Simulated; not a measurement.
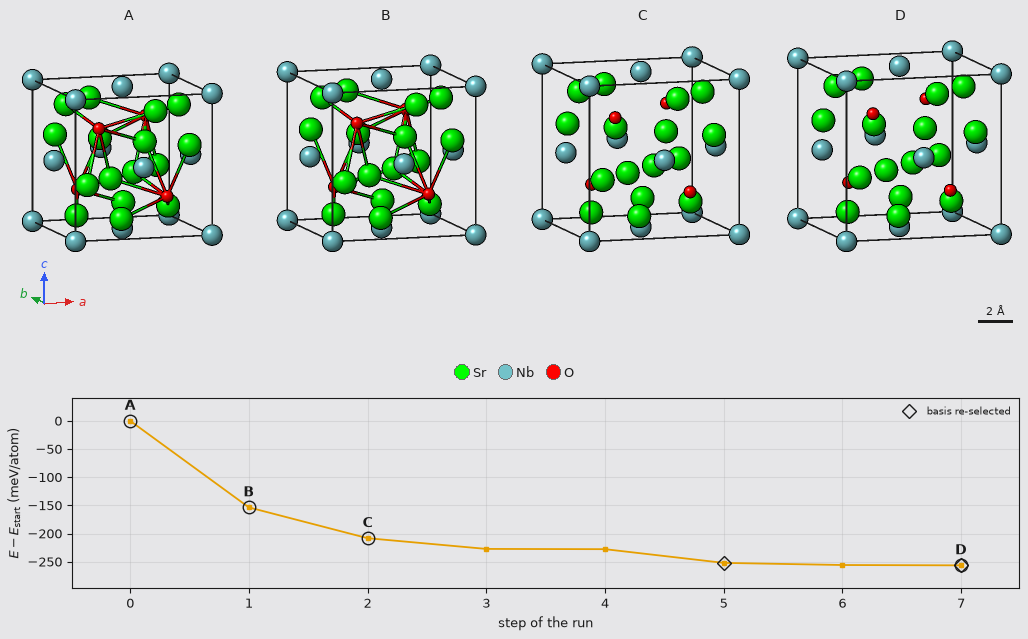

Frames of a relaxation of crystalline Sr₄NbO (a generated structure, set up in F-43m) (coarse preliminary run), marked on the history of the run. The picture is a ball-and-stick view of the conventional cell (4 times the calculation's cell), seen slightly off an axis. Lengths and directions refer to the drawn axes.

Method: DFT PBE, scalar-relativistic, plane waves, PAW. Set-up: plane-wave cutoff 420 eV; k-point mesh 4 × 4 × 4; occupations gaussian; smearing width 0.1 eV; collinear spin; cell and atoms relaxed; force threshold 0.04 eV/Å; at most 70 steps.

**What happens along the run?**

After 5 accepted moves (7 points after the start) the energy has fallen by 256 meV per atom. Largest force component: 0.084 eV/Å at the start, 0.0024 eV/Å at the end. Pressure: 8.54 GPa at the start and 0.22 GPa at the end. At 2 points the geometry stayed and the basis and grid were re-selected for the new cell (energy shift of 24.3 meV per atom at most each time). The largest moves relative to the cell, 0.007 Å, are those of Sr atoms. Nb and O stay in place. Cell: a = b = c 8.621 → 9.763 Å (+13.2 %). Volume +45.2 %. Some distances before and after: O–Sr 3.574 → 4.049 Å, Nb–Sr 3.574 → 4.046 Å, Sr–Sr 3.048 → 3.462 Å, Sr–Sr 3.048 → 3.441 Å. The space group stays F-43m (No. 216). Energy changes below include the shifts from bases selected anew. From step 0 to 1: volume +15.4 %, energy −154 meV per atom. From step 1 to 2: Sr atoms move most (0.06 Å), volume +14.6 %, energy −54.6 meV per atom. From step 2 to 7: Sr atoms move most (0.05 Å), volume +9.9 %, energy −48.2 meV per atom.

```json
{"step": "0", "E − E(0), meV/atom": "0.00", "largest force component, eV/Å": "0.0842", "pressure, GPa": "8.54", "volume, Å³/atom": "26.693", "note": ""}
{"step": "1", "E − E(0), meV/atom": "-153.56", "largest force component, eV/Å": "0.1281", "pressure, GPa": "4.04", "volume, Å³/atom": "30.790", "note": ""}
{"step": "2", "E − E(0), meV/atom": "-208.20", "largest force component, eV/Å": "0.4916", "pressure, GPa": "1.17", "volume, Å³/atom": "35.287", "note": ""}
{"step": "3", "E − E(0), meV/atom": "-227.24", "largest force component, eV/Å": "0.0586", "pressure, GPa": "-0.16", "volume, Å³/atom": "37.564", "note": ""}
{"step": "4", "E − E(0), meV/atom": "-227.69", "largest force component, eV/Å": "0.0021", "pressure, GPa": "-0.01", "volume, Å³/atom": "37.278", "note": ""}
{"step": "5", "E − E(0), meV/atom": "-252.02", "largest force component, eV/Å": "0.0019", "pressure, GPa": "0.75", "volume, Å³/atom": "37.278", "note": "same geometry, new basis"}
{"step": "6", "E − E(0), meV/atom": "-255.81", "largest force component, eV/Å": "0.0024", "pressure, GPa": "0.21", "volume, Å³/atom": "38.770", "note": ""}
{"step": "7", "E − E(0), meV/atom": "-256.40", "largest force component, eV/Å": "0.0024", "pressure, GPa": "0.22", "volume, Å³/atom": "38.770", "note": "same geometry, new basis"}
```

Timing: the PBE cell relaxation behind this (6 atoms in its input) needed 38 s of wall time on one thread of AMD EPYC 9R45 (Zen 5), with a peak memory of 0.56 GiB. The command was `dft run input.yaml --threads 1 --pin off --max-ram 2560MiB --backend cpu --events-out ev --progress --plain --runs-dir out`. The host was shared, so the time is rough. The program was a development build.
